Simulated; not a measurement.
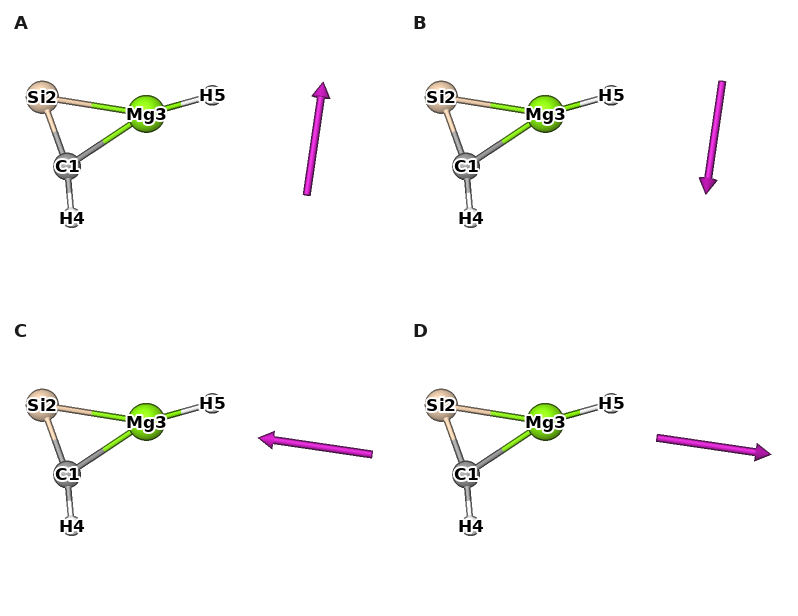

The same molecule four times, each with an arrow. The computed structure is the end point of a PBE-D4/def2-SVP optimisation. No frequency run is at hand to confirm it as a minimum. Properties computed with RKS PBE-D4/def2-SVP.

Question: Which arrow points along the dipole moment, from the negative to the positive end?

Answer: B. The dipole moment is 0.46 D; it points from the side of Si2, H5 to the side of H4 (the outermost atoms at the two ends).

The run behind this (5 atoms in its input) took 7 s (wall time) on 2 threads of Arm Neoverse V2. The host was shared, and the program was a development build.
